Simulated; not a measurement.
H₃SSi₂ (doublet)

The calculation's input:

```
basis:
  gaussian: {orbitals: def2-TZVPD}
crystal:
  periodic: [false, false, false]
  atoms:
    - {symbol: S, position_ang: [0.296297, -2.328447, 0.532038]}
    - {symbol: Si, position_ang: [-0.337847, -0.766990, -0.854693]}
    - {symbol: Si, position_ang: [1.704846, -1.752124, -1.035871]}
    - {symbol: H, position_ang: [-1.507224, -1.231314, -1.675615]}
    - {symbol: H, position_ang: [2.066027, -2.852041, -1.964798]}
    - {symbol: H, position_ang: [2.907897, -1.024307, -0.566394]}
magnetization: {spin_polarized: true, initial_magnetization: 1}
hamiltonian: {xc: pbe0}
output: {forces: true, orbitals: {seedname: orbitals}}
```

Launched as:

```sh
dft run input.yaml --threads 1 --pin off --max-ram 2610MiB --events-out events.jsonl --progress --plain --runs-dir runs
```

Geometry: B3LYP/6-31G*.

Theory: isolated molecule in a Gaussian basis; Kohn-Sham density functional theory, functional PBE0.

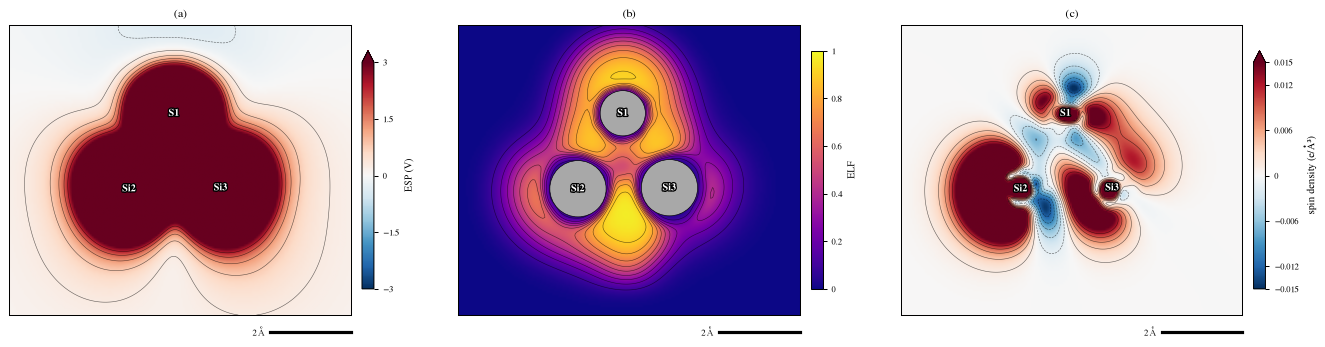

Figure 1. (a) electrostatic potential; (b) ELF; (c) spin density (α minus β) on the plane of atoms S1, Si3 and Si2. Grey discs cover the atomic cores in the ELF map.

### What do the fields say about this system?

The section cuts through S and Si sites.
Si–S (2.18 Å): the ELF peaks at about 0.80 between the atoms (a shared electron pair).
Si–Si (2.28 Å): the ELF peaks at about 0.85 between the atoms (localised, covalent bonding).
The ELF also peaks beside S1, away from the bonds: non-bonding electrons, paired or unpaired.
The unpaired spin (1 electron) lies mostly on Si2 (about 0.7), S1 (about 0.2), Si3 (about 0.1) and H4 (about 0.1), in electrons by Hirshfeld's partition.
In this plane, outside the dense part of the molecule, the potential is most negative (−0.4 V) near S1.

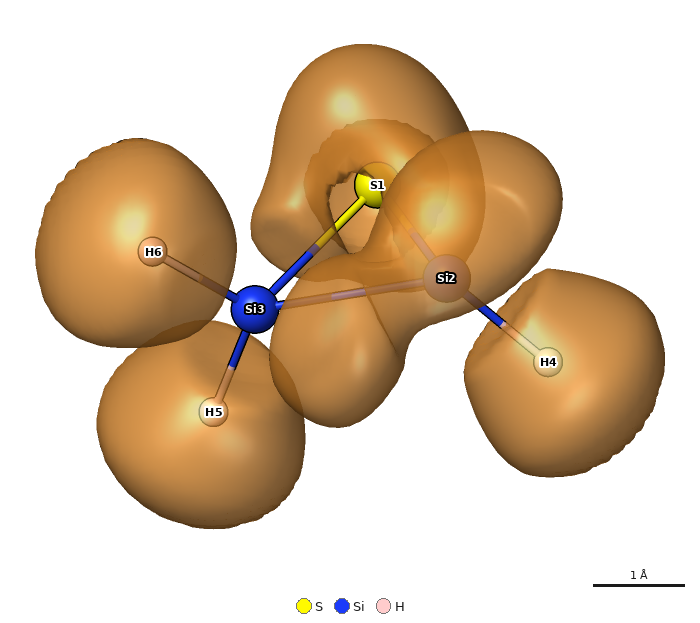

Figure 2. Isosurface of the ELF at 0.75 (orange), seen across its widest extent. Core shells and regions of very low density are left out.

### Where are the electrons localised?

The surface consists of three regions around hydrogen nuclei, one region on S in which the atom's valence shell and bonds are merged and one region on Si in which the atom's valence shell and bonds are merged.

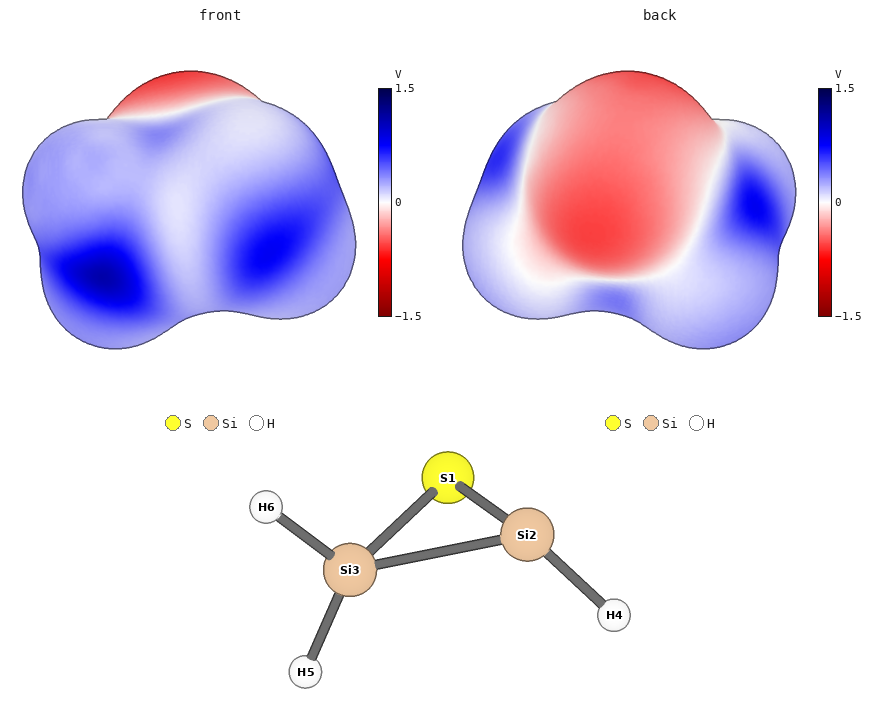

Figure 3. The electrostatic potential painted on the density surface at 0.001 e/bohr³, seen from the front and from behind; the colour scale runs from red (negative) to blue (positive). The bare structure is drawn below in the same view.

### Which sites attract a positive test charge, and which a negative one?

A positive charge is drawn to the negative regions and a negative charge to the positive ones. The most negative region (about −0.6 V) lies over S1, the most positive (about +1.0 V) over Si3.

### What dipole moment does the calculation give?

Its dipole moment is 1.39 D.

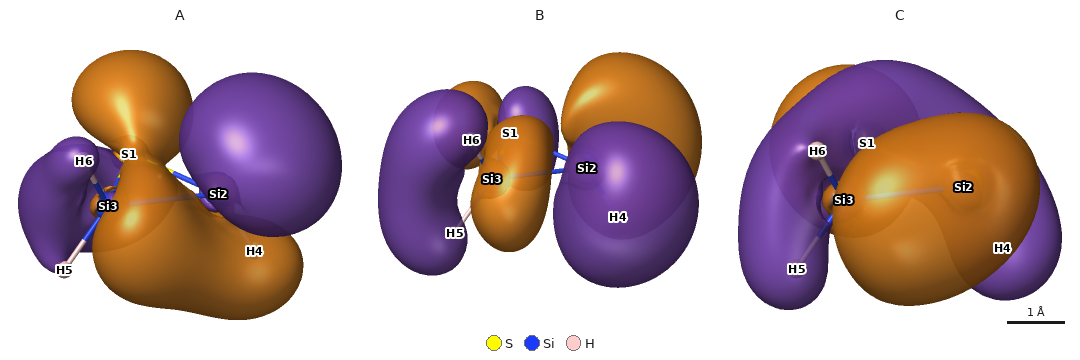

Figure 4. Three frontier orbitals at ±0.05 Å⁻³ᐟ² (orange and purple are the two phases), in no order.

### Which picture is the HOMO−1, the HOMO and the LUMO? All are α orbitals.

C is the HOMO−1 (α) (−7.56 eV). Its weight (Hirshfeld) is mainly on S1 (about 35 %), Si2 (about 30 %) and Si3 (about 25 %). A is the HOMO (α) (−6.35 eV). It lies mainly on Si2 (about 50 %), S1 (about 25 %), Si3 (about 15 %) and H4 (about 5 %); π-antibonding (π*) across Si2–S1. B is the LUMO (α) (−0.74 eV). By Hirshfeld shares it lies mainly on Si2 (about 55 %), Si3 (about 20 %), S1 (about 10 %) and H4 (about 5 %).

### What is the gap between the highest occupied and lowest empty α orbitals?

5.61 eV between the orbital energies.

Timing: the run behind this (6 atoms in its input) needed 9.9 s on one thread of Arm Neoverse V2. The host was shared with other jobs. The program was a development build.
